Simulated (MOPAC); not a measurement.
**Geometry relaxation of C$_{2}$H$_{5}$ClSSi (part 1 of 3)**

System: C$_{2}$H$_{5}$ClSSi, SMILES [SiH3]C(S)=CCl.
Method: PM6-D3H4, closed shell, dispersion D3H4 (MOPAC 23.2.5).

The geometry comes from this level: GFN2-xTB.

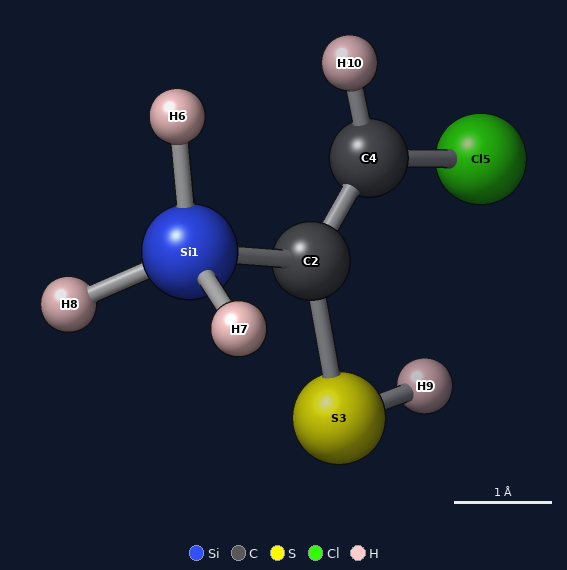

**Figure 1.** The starting structure (ball-and-stick view, seen at a tilt; atoms are numbered from 1 in the order of the input).

**The input (run.mop)**
```
PM6-D3H4 CYCLES=300 GNORM=0.1 PRECISE AUX(PRECISION=6) T=10M THREADS=1
C2H5ClSSi
[SiH3]C(S)=CCl
Si    -0.417940 1    -1.568980 1     0.040210 1
C      0.213570 1     0.217370 1     0.097240 1
S      1.686930 1     0.412370 1     1.036300 1
C     -0.404600 1     1.219290 1    -0.515850 1
Cl     0.111030 1     2.876600 1    -0.506340 1
H     -1.638470 1    -1.568690 1    -0.762730 1
H     -0.674610 1    -1.992710 1     1.415370 1
H      0.627880 1    -2.390890 1    -0.564920 1
H      1.803370 1     1.728320 1     0.844460 1
H     -1.307160 1     1.067310 1    -1.083740 1
```

Run on 1 thread of Arm Neoverse N1, 60 GiB of memory available, shared host.

Command:
```bash
mopac run.mop
```

**Log**
```
MOPAC v23.2.5
PM6-D3H4 CALCULATION RESULTS

 *  PM6-D3H4   - CORRECT DISPERSION AND HYDROGEN BOND TERMS USING THE D3H4 METHOD
 *  PRECISE    - TIGHTER CRITERIA TO BE USED
 *  THREADS=1  - MULTI-THREADING NOT USED
 *  CYCLES=    - DO A MAXIMUM OF 300 STEPS
 *  GNORM      - EXIT WHEN GRADIENT NORM DROPS BELOW 0.100
 *  AUX        - OUTPUT AUXILIARY INFORMATION
PM6-D3H4 CYCLES=300 GNORM=0.1 PRECISE AUX(PRECISION=6) T=10M THREADS=1
 C2H5ClSSi
 [SiH3]C(S)=CCl
   ATOM   CHEMICAL          X               Y               Z
  NUMBER   SYMBOL      (ANGSTROMS)     (ANGSTROMS)     (ANGSTROMS)

     1      Si         -0.41794000  *  -1.56898000  *   0.04021000  *
     2       C          0.21357000  *   0.21737000  *   0.09724000  *
     3       S          1.68693000  *   0.41237000  *   1.03630000  *
     4       C         -0.40460000  *   1.21929000  *  -0.51585000  *
     5      Cl          0.11103000  *   2.87660000  *  -0.50634000  *
     6       H         -1.63847000  *  -1.56869000  *  -0.76273000  *
     7       H         -0.67461000  *  -1.99271000  *   1.41537000  *
     8       H          0.62788000  *  -2.39089000  *  -0.56492000  *
     9       H          1.80337000  *   1.72832000  *   0.84446000  *
    10       H         -1.30716000  *   1.06731000  *  -1.08374000  *

          CARTESIAN COORDINATES

    NO.       ATOM           X           Y           Z

     1        Si         -0.4179     -1.5690      0.0402
     2         C          0.2136      0.2174      0.0972
     3         S          1.6869      0.4124      1.0363
     4         C         -0.4046      1.2193     -0.5159
     5        Cl          0.1110      2.8766     -0.5063
     6         H         -1.6385     -1.5687     -0.7627
     7         H         -0.6746     -1.9927      1.4154
     8         H          0.6279     -2.3909     -0.5649
     9         H          1.8034      1.7283      0.8445
    10         H         -1.3072      1.0673     -1.0837

           Empirical Formula: C2 H5 Si S Cl  =    10 atoms

      MOLECULAR POINT GROUP   :   Cs

      RHF CALCULATION, NO. OF DOUBLY OCCUPIED LEVELS = 15

          Geometry optimization using EF

          DIAGONAL MATRIX USED AS START HESSIAN
```

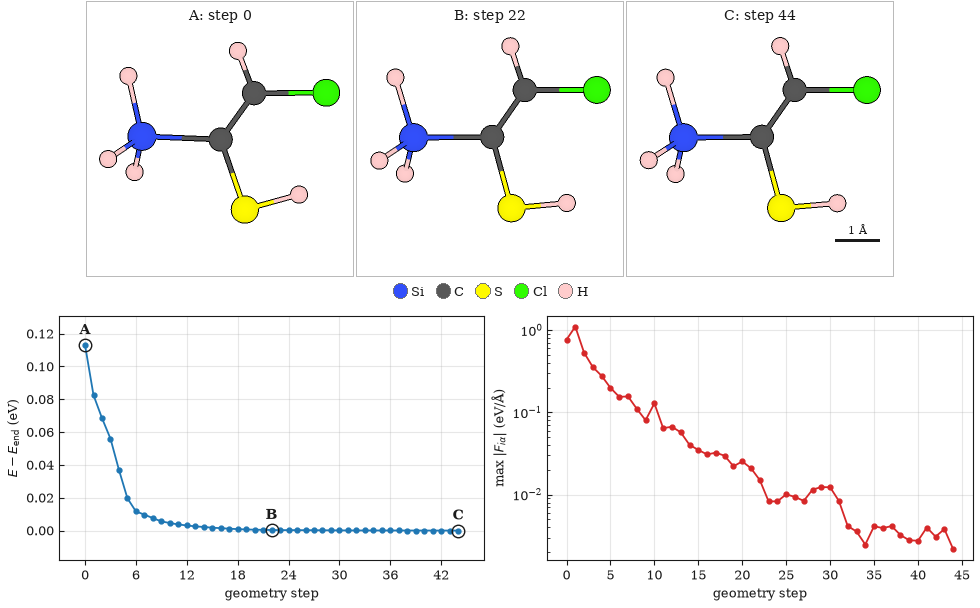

**Figure 2.** Frames of the relaxation (ball-and-stick view, seen at a tilt) above the curves, on which the letters mark them (steps are counted from 0).

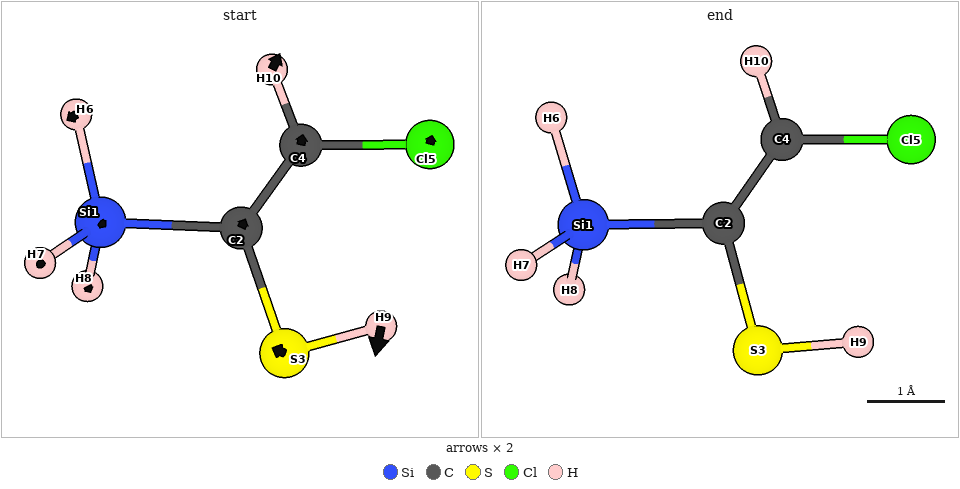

**Figure 3.** Before (left) and after (right) the relaxation, at one scale (ball-and-stick view, seen at a tilt). The black arrows give the displacements, magnified 2 times. The largest move after the best rigid fit is that of H9, 0.21 Å. Largest moves by element: H 0.21 Å, S 0.10 Å, C 0.08 Å, Cl 0.07 Å, Si 0.05 Å. Among the contacts that change: Si1–H6 1.461 → 1.485 Å, C4–H10 1.077 → 1.093 Å, S3–H9 1.335 → 1.350 Å, C2–S3 1.758 → 1.743 Å. Among the angles that change: Si1–C2–S3 113.6° → 106.7°, C2–S3–H9 96.1° → 102.6°, S3–C2–C4 123.6° → 128.4°. After 44 geometry steps the energy has fallen by 0.113 eV. The largest force component goes from 0.77 to 0.0022 eV/Å. (Atoms are counted from 1 in the order of the input.)

```
 CYCLE:     1 TIME:   0.020 TIME LEFT: 10.00M  GRAD.:    40.178 HEAT:  3.905722
 CYCLE:     2 TIME:   0.020 TIME LEFT: 10.00M  GRAD.:    39.909 HEAT:  3.202809
 CYCLE:     3 TIME:   0.031 TIME LEFT: 10.00M  GRAD.:    26.344 HEAT:  2.880031
 CYCLE:     4 TIME:   0.008 TIME LEFT: 10.00M  GRAD.:    14.226 HEAT:  2.591421
 CYCLE:     5 TIME:   0.012 TIME LEFT: 10.00M  GRAD.:    12.959 HEAT:  2.152418
 CYCLE:     6 TIME:   0.012 TIME LEFT: 10.00M  GRAD.:    10.386 HEAT:  1.753008
 CYCLE:     7 TIME:   0.012 TIME LEFT: 10.00M  GRAD.:     7.986 HEAT:  1.568917
 CYCLE:     8 TIME:   0.008 TIME LEFT: 10.00M  GRAD.:     6.877 HEAT:  1.523695
 CYCLE:     9 TIME:   0.012 TIME LEFT: 10.00M  GRAD.:     5.440 HEAT:  1.474638
 CYCLE:    10 TIME:   0.008 TIME LEFT: 10.00M  GRAD.:     4.118 HEAT:  1.428591
 CYCLE:    11 TIME:   0.016 TIME LEFT: 10.00M  GRAD.:     5.319 HEAT:  1.405805
 CYCLE:    12 TIME:   0.008 TIME LEFT: 10.00M  GRAD.:     3.519 HEAT:  1.385800
 CYCLE:    13 TIME:   0.008 TIME LEFT: 10.00M  GRAD.:     3.730 HEAT:  1.371473
 CYCLE:    14 TIME:   0.012 TIME LEFT: 10.00M  GRAD.:     2.337 HEAT:  1.358672
 CYCLE:    15 TIME:   0.012 TIME LEFT: 10.00M  GRAD.:     2.092 HEAT:  1.350382
 CYCLE:    16 TIME:   0.008 TIME LEFT: 10.00M  GRAD.:     1.817 HEAT:  1.340359
 CYCLE:    17 TIME:   0.012 TIME LEFT: 10.00M  GRAD.:     1.654 HEAT:  1.333523
 CYCLE:    18 TIME:   0.012 TIME LEFT: 10.00M  GRAD.:     1.585 HEAT:  1.326341
 CYCLE:    19 TIME:   0.012 TIME LEFT: 10.00M  GRAD.:     1.392 HEAT:  1.319961
 CYCLE:    20 TIME:   0.012 TIME LEFT: 10.00M  GRAD.:     1.207 HEAT:  1.315304
 CYCLE:    21 TIME:   0.012 TIME LEFT: 10.00M  GRAD.:     1.229 HEAT:  1.312094
 CYCLE:    22 TIME:   0.008 TIME LEFT: 10.00M  GRAD.:     1.074 HEAT:  1.309424
 CYCLE:    23 TIME:   0.012 TIME LEFT: 10.00M  GRAD.:     0.779 HEAT:  1.307299
 CYCLE:    24 TIME:   0.008 TIME LEFT: 10.00M  GRAD.:     0.468 HEAT:  1.306367
 CYCLE:    25 TIME:   0.012 TIME LEFT:  9.99M  GRAD.:     0.393 HEAT:  1.305987
 CYCLE:    26 TIME:   0.008 TIME LEFT:  9.99M  GRAD.:     0.421 HEAT:  1.305609
 CYCLE:    27 TIME:   0.012 TIME LEFT:  9.99M  GRAD.:     0.473 HEAT:  1.305040
 CYCLE:    28 TIME:   0.008 TIME LEFT:  9.99M  GRAD.:     0.484 HEAT:  1.304355
 CYCLE:    29 TIME:   0.012 TIME LEFT:  9.99M  GRAD.:     0.506 HEAT:  1.303635
 CYCLE:    30 TIME:   0.012 TIME LEFT:  9.99M  GRAD.:     0.563 HEAT:  1.302944
 CYCLE:    31 TIME:   0.012 TIME LEFT:  9.99M  GRAD.:     0.583 HEAT:  1.302162
 CYCLE:    32 TIME:   0.012 TIME LEFT:  9.99M  GRAD.:     0.416 HEAT:  1.301428
 CYCLE:    33 TIME:   0.012 TIME LEFT:  9.99M  GRAD.:     0.248 HEAT:  1.301219
 CYCLE:    34 TIME:   0.008 TIME LEFT:  9.99M  GRAD.:     0.234 HEAT:  1.301079
 CYCLE:    35 TIME:   0.012 TIME LEFT:  9.99M  GRAD.:     0.168 HEAT:  1.301031
 CYCLE:    36 TIME:   0.008 TIME LEFT:  9.99M  GRAD.:     0.196 HEAT:  1.300928
 CYCLE:    37 TIME:   0.008 TIME LEFT:  9.99M  GRAD.:     0.182 HEAT:  1.300868
 CYCLE:    38 TIME:   0.012 TIME LEFT:  9.99M  GRAD.:     0.225 HEAT:  1.300720
 CYCLE:    39 TIME:   0.012 TIME LEFT:  9.99M  GRAD.:     0.174 HEAT:  1.300656
 CYCLE:    40 TIME:   0.008 TIME LEFT:  9.99M  GRAD.:     0.137 HEAT:  1.300504
 CYCLE:    41 TIME:   0.012 TIME LEFT:  9.99M  GRAD.:     0.141 HEAT:  1.300401
 CYCLE:    42 TIME:   0.012 TIME LEFT:  9.99M  GRAD.:     0.220 HEAT:  1.300138
 CYCLE:    43 TIME:   0.008 TIME LEFT:  9.99M  GRAD.:     0.165 HEAT:  1.300046
 CYCLE:    44 TIME:   0.012 TIME LEFT:  9.99M  GRAD.:     0.176 HEAT:  1.299935
 CYCLE:    45 TIME:   0.012 TIME LEFT:  9.99M  GRAD.:     0.091 HEAT:  1.299854

     GRADIENT =  0.09105 IS LESS THAN CUTOFF =  0.10000

 -------------------------------------------------------------------------------
 PM6-D3H4 CYCLES=300 GNORM=0.1 PRECISE AUX(PRECISION=6) T=10M THREADS=1
 C2H5ClSSi
 [SiH3]C(S)=CCl

     GEOMETRY OPTIMISED USING EIGENVECTOR FOLLOWING (EF).
     SCF FIELD WAS ACHIEVED

                              PM6-D3H4 CALCULATION

          FINAL HEAT OF FORMATION =          1.29985 KCAL/MOL =       5.43858 KJ/MOL

          COSMO AREA              =        150.88 SQUARE ANGSTROMS
          COSMO VOLUME            =        148.15 CUBIC ANGSTROMS

          GRADIENT NORM           =          0.09105          =       0.02879 PER ATOM
          IONIZATION POTENTIAL    =          8.843260 EV
          HOMO LUMO ENERGIES (EV) =         -8.843 -0.276
          NO. OF FILLED LEVELS    =         15
          MOLECULAR WEIGHT        =        124.6600         POINT GROUP:  Cs

          MOLECULAR DIMENSIONS (Angstroms)

            Atom       Atom       Distance
            H     8   Cl     5     5.32594
            H     9    H     6     4.28077
           Cl     5    H     7     2.34571

          SCF CALCULATIONS        =         49

          WALL-CLOCK TIME         =      0.527 SECONDS
          COMPUTATION TIME        =      0.466 SECONDS

   ATOM   CHEMICAL          X               Y               Z
  NUMBER   SYMBOL      (ANGSTROMS)     (ANGSTROMS)     (ANGSTROMS)

     1      Si         -0.36540934  *  -1.54194681  *   0.07015674  *
     2       C          0.19140439  *   0.25693873  *   0.07466087  *
     3       S          1.65050468  *   0.32616298  *   1.02650992  *
     4       C         -0.43831174  *   1.25011130  *  -0.54296053  *
     5      Cl          0.09069832  *   2.90463764  *  -0.52610046  *
     6       H         -1.60510334  *  -1.64342249  *  -0.74036323  *
     7       H         -0.64827742  *  -1.97801452  *   1.46073452  *
     8       H          0.69246988  *  -2.38718395  *  -0.53831520  *
     9       H          1.96879468  *   1.63781852  *   0.98222969  *
    10       H         -1.35525745  *   1.14836200  *  -1.12998312  *

                             CARTESIAN COORDINATES

   1   Si       -0.365409340    -1.541946811     0.070156744
   2    C        0.191404393     0.256938735     0.074660873
   3    S        1.650504683     0.326162980     1.026509918
   4    C       -0.438311742     1.250111305    -0.542960530
   5   Cl        0.090698318     2.904637636    -0.526100456
   6    H       -1.605103342    -1.643422490    -0.740363230
   7    H       -0.648277417    -1.978014524     1.460734522
   8    H        0.692469883    -2.387183947    -0.538315203
   9    H        1.968794680     1.637818518     0.982229693
  10    H       -1.355257446     1.148361995    -1.129983124

           Empirical Formula: C2 H5 Si S Cl  =    10 atoms

      MOLECULAR POINT GROUP   :   Cs

                  EIGENVALUES
 -30.57784 -27.44156 -25.27540 -20.40959 -18.18812 -15.73592 -15.47848 -13.37413
 -11.87806 -11.85101 -11.46425 -11.23250 -11.17597 -10.80323  -8.84326  -0.27627
  -0.16930   0.26963   0.49158   0.88516   0.91758   1.18635   1.76049   1.83086
   2.23253   2.49652   2.56734   2.69215   3.02879   3.79956   4.11403   4.35502
   4.43317   4.91588   5.03728  88.13783  88.18821  88.21540  88.60380  88.61883

              NET ATOMIC CHARGES AND DIPOLE CONTRIBUTIONS

  ATOM NO.   TYPE          CHARGE      No. of ELECS.   s-Pop       p-Pop       d-Pop
    1         Si           0.285313        3.7147     1.20924     1.96001     0.54543
    2          C          -0.367794        4.3678     1.15254     3.21526
    3          S          -0.134774        6.1348     1.90799     4.08774     0.13905
    4          C          -0.043656        4.0437     1.12957     2.91408
    5         Cl          -0.112581        7.1126     1.98944     5.11671     0.00644
    6          H          -0.003894        1.0039     1.00389
    7          H           0.005257        0.9947     0.99474
    8          H           0.005312        0.9947     0.99469
    9          H           0.192469        0.8075     0.80753
   10          H           0.174348        0.8257     0.82565
 DIPOLE           X         Y         Z       TOTAL
 POINT-CHG.    -1.148    -2.215    -0.303     2.513
 HYBRID         0.240     1.560    -0.155     1.586
 SUM           -0.908    -0.656    -0.459     1.210

          ATOMIC ORBITAL ELECTRON POPULATIONS

     Atom    s        px        py        pz      x^2-y^2     xz        z^2       yz        xy
    1 Si   1.20924   0.70719   0.51564   0.73718   0.10744   0.13469   0.11482   0.08230   0.10617
    2  C   1.15254   1.01723   1.17248   1.02554
    3  S   1.90799   1.24000   1.20881   1.63892   0.05281   0.02984   0.02634   0.00324   0.02682
    4  C   1.12957   1.03628   0.85134   1.02647
    5 Cl   1.98944   1.91266   1.23898   1.96506   0.00229   0.00021   0.00100   0.00103   0.00190
    6  H   1.00389
    7  H   0.99474
    8  H   0.99469
    9  H   0.80753
   10  H   0.82565

 *                    *
 * JOB ENDED NORMALLY *
 *                    *

 TOTAL JOB TIME:             0.53 SECONDS

 == MOPAC DONE ==
```

**Trajectory as extended XYZ (Å, eV, eV/Å), 45 frames, from step=0 to step=44**
```
10
Properties=species:S:1:pos:R:3:forces:R:3 step=0 energy=0.16937
Si   -0.4179   -1.5690    0.0402    0.4883   0.7672   0.1740
C     0.2136    0.2174    0.0972    0.3340  -0.3977   0.3014
S     1.6869    0.4124    1.0363   -0.3757  -0.5530  -0.1380
C    -0.4046    1.2193   -0.5159   -0.0266   0.0220  -0.0145
Cl    0.1110    2.8766   -0.5063   -0.1933  -0.0008  -0.1307
H    -1.6385   -1.5687   -0.7627   -0.3224  -0.1085  -0.1906
H    -0.6746   -1.9927    1.4154   -0.1470  -0.1738   0.3131
H     0.6279   -2.3909   -0.5649    0.1923  -0.2780  -0.1982
H     1.8034    1.7283    0.8445    0.4713   0.4626   0.2181
H    -1.3072    1.0673   -1.0837   -0.4208   0.2600  -0.3346
10
Properties=species:S:1:pos:R:3:forces:R:3 step=1 energy=0.13889
Si   -0.4078   -1.5480    0.0439    0.1001  -0.1702   0.1164
C     0.2196    0.2062    0.1100   -0.3928   1.1054  -0.5359
S     1.6799    0.3980    1.0313    0.0500   0.1736   0.0189
C    -0.4052    1.2198   -0.5169    0.2684  -0.8127   0.3586
Cl    0.1061    2.8771   -0.5098   -0.1599  -0.0865  -0.0918
H    -1.6437   -1.5720   -0.7723   -0.0506  -0.0451  -0.0024
H    -0.6770   -1.9980    1.4284   -0.0789  -0.0572   0.0351
H     0.6317   -2.3985   -0.5745    0.0272  -0.0843  -0.0661
H     1.8114    1.7416    0.8547    0.3517  -0.2244   0.2759
H    -1.3145    1.0745   -1.0990   -0.1153   0.2015  -0.1088
10
Properties=species:S:1:pos:R:3:forces:R:3 step=2 energy=0.12489
Si   -0.4065   -1.5466    0.0450    0.0930  -0.1446   0.0815
C     0.2174    0.2159    0.1046    0.3009  -0.2225   0.2213
S     1.6791    0.3964    1.0312    0.0411   0.1953   0.0057
C    -0.4029    1.2120   -0.5124   -0.5328   0.4392  -0.4593
Cl    0.1055    2.8765   -0.5103   -0.1650  -0.0921  -0.0892
H    -1.6452   -1.5726   -0.7733   -0.0044  -0.0402   0.0299
H    -0.6782   -1.9992    1.4299   -0.0652  -0.0371   0.0135
H     0.6323   -2.4004   -0.5763    0.0066  -0.0519  -0.0433
H     1.8156    1.7408    0.8591    0.3494  -0.2393   0.2776
H    -1.3165    1.0777   -1.1017   -0.0236   0.1930  -0.0376
```
